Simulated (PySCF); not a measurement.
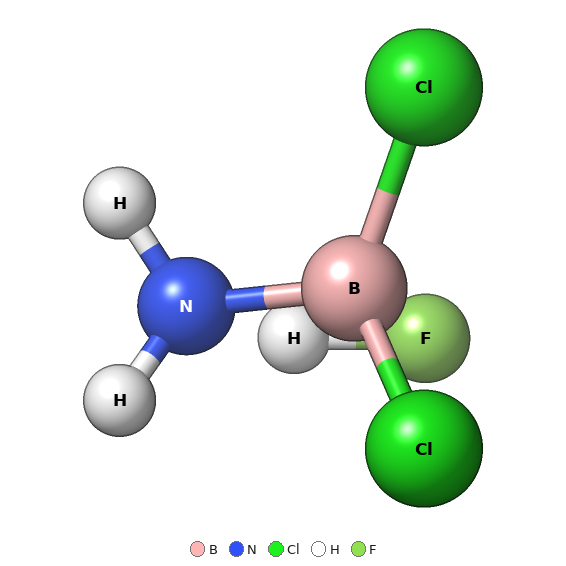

The computed structure is the end point of a PBE0-D4/def2-TZVP saddle-point search. Method: RKS B3LYP-D4/6-31G, density fitting (PySCF 2.14.0).

Give the dispersion correction at this level.

−30.6 kJ/mol.

Run time: a run of the B3LYP-D4/6-31G calculation behind this (8 atoms in its input) needed 3 s on 4 threads of Arm Neoverse V2. The host was shared with other jobs, which can slow a run.
